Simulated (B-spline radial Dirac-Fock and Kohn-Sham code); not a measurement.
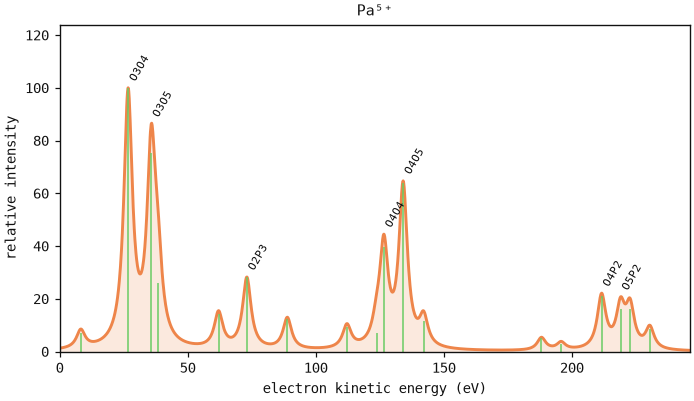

Fig. 1. Auger groups that fill an N6 (4f5/2) hole, broadened by 4.0 eV full width. Kinetic energies count from the vacuum level; very weak lines are left out. It refers to Pa⁵⁺, configuration [Rn], inside a Watson sphere of charge −5 and radius 1.8 Å that stands in for a crystal. Method: independent-particle Coulomb rates on relativistic LDA orbitals, configuration-average energies from Dirac–Fock (computed with a radial B-spline solver).

Summarise the result.

The strongest group is N6-O3O4 at 26.72 eV (21 % of the non-radiative width), followed by N6-O3O5 at 35.77 eV (16 %), N6-O4O5 at 134.1 eV (14 %), N6-O4O4 at 126.6 eV (8.4 %). The lines shown span 8.234 eV to 230.4 eV.
